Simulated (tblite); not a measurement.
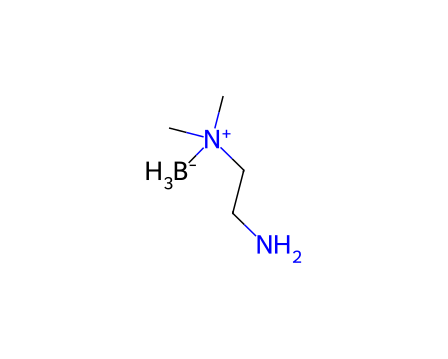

Simulated data, not a measurement (program: tblite).

A structural formula.

Give its SMILES.

Answer. [BH3-][N+](C)(C)CCN

What is the molecular formula?

Answer. C4H15BN2.

An optimisation with GFN2-xTB gave a structure of which point group?

Answer. C1. Other conformers may differ.

Run time: the GFN2-xTB harmonic vibrations run behind this (22 atoms in its input) took 2 s of wall time on one thread of Intel Xeon at 2.5 GHz, with a peak memory of 0.18 GiB. The host was shared with other jobs, which can slow a run.
